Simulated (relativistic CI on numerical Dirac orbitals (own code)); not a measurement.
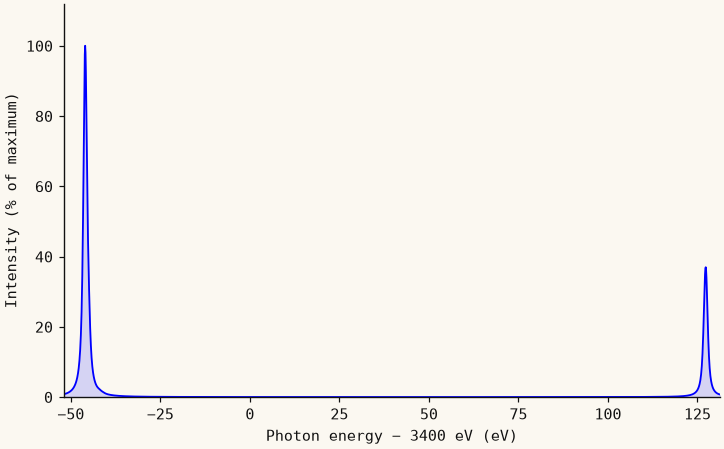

L₂,₃ X-ray absorption of Ag IV (Ag³⁺), [Kr] 4d⁸, in a field of D3d symmetry with 10Dq = 34,200, Dσ = 1,200, Dτ = 160 cm⁻¹. Multiplet model: relativistic Dirac–Coulomb–Breit theory, one configuration a step, Slater integrals scaled by 0.9, 80 K, Voigt broadening (Lorentzian 0.96 eV, Gaussian 0.5 eV full widths), computed with a radial Dirac CI code.

Question: What does the spectrum show?

Answer: The main maxima lie at 3354.0 eV (100) and 3527.3 eV (37), heights in % of the largest; the centroid is at 3400.4 eV. The lower edge holds 0.73 of the intensity (branching ratio, edges parted at 3443 eV), and the core spin-orbit splitting of the orbitals is 178 eV. The ground state has S = 1.00.

Note: free-ion energies, so absolute edge positions are off by a few eV from solids.
